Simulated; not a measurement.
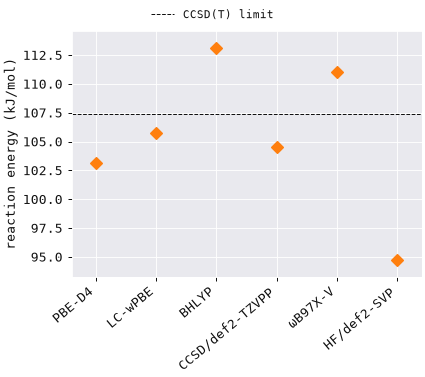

Electronic reaction energy of C₂H₉FSi₂ (CC[SiH](F)[SiH3]) + H₂ ([H][H]) → C₂H₁₀Si₂ (CC[SiH2][SiH3]) + HF (F) (SMILES in brackets) at several levels (functionals in def2-TZVPP unless a basis is named), isolated molecules at PBE0-D4 triple-zeta geometries, minima by their frequencies, no zero-point or thermal terms. The line is frozen-core CCSD(T) at the basis limit (MP2 extrapolated from triple and quadruple zeta, plus CCSD(T) less MP2 in a smaller set). No dispersion term is added to LC-wPBE and BHLYP. The distance of CCSD/def2-TZVPP and HF/def2-SVP to the limit includes basis error.

Which level comes closest to the line (CCSD(T) limit), and which misses most?

Answer. Closest LC-wPBE (105.8 kJ/mol), against 107.4 kJ/mol; farthest HF/def2-SVP (94.8 kJ/mol).

Give the values.

Answer.
```csv
level,kJ/mol,less CCSD(T) limit
PBE-D4,103.1,−4.3
LC-wPBE,105.8,−1.7
BHLYP,113.1,5.7
CCSD/def2-TZVPP,104.5,−2.9
ωB97X-V,111.0,3.6
HF/def2-SVP,94.8,−12.7
CCSD(T) limit,107.4,0.0
```

Known limits of this run: one conformer of each flexible molecule.
